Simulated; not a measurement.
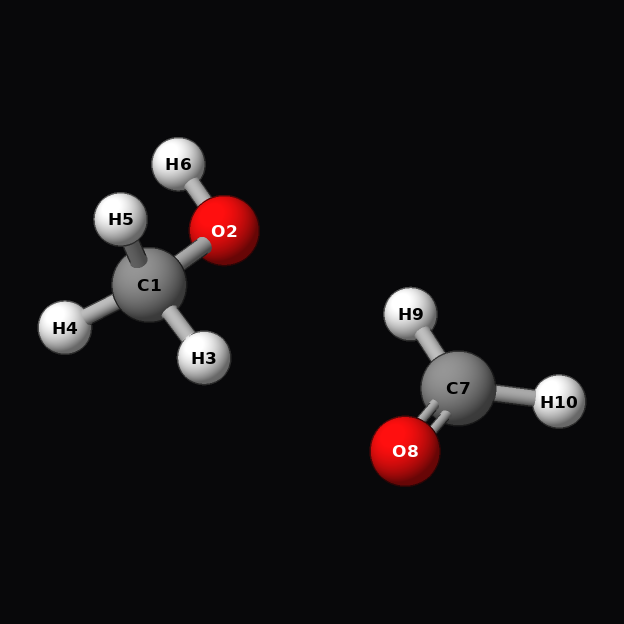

The questions are on Mulliken charges. Computed geometry: PBE-D4/def2-SVP optimisation. No frequency run is at hand to confirm it as a minimum. Properties computed with RKS PBE-D4/def2-SVP.

Which atom carries the highest charge (most positive or least negative)?

H6 (0.16 e).

And the lowest?

O2 (−0.30 e).

List the Mulliken charges.

```tsv
atom	value (e)
C1	0.06
O2	−0.30
H3	0.05
H4	0.02
H5	0.02
H6	0.16
C7	0.11
O8	−0.19
H9	0.05
H10	0.02
```

Mulliken values depend strongly on the basis set and can even reverse the polarity of a bond.

The run behind this (10 atoms in its input) took 13 s (wall time) on 4 threads of Arm Neoverse V2. The host was shared with other jobs. The program was a development build.
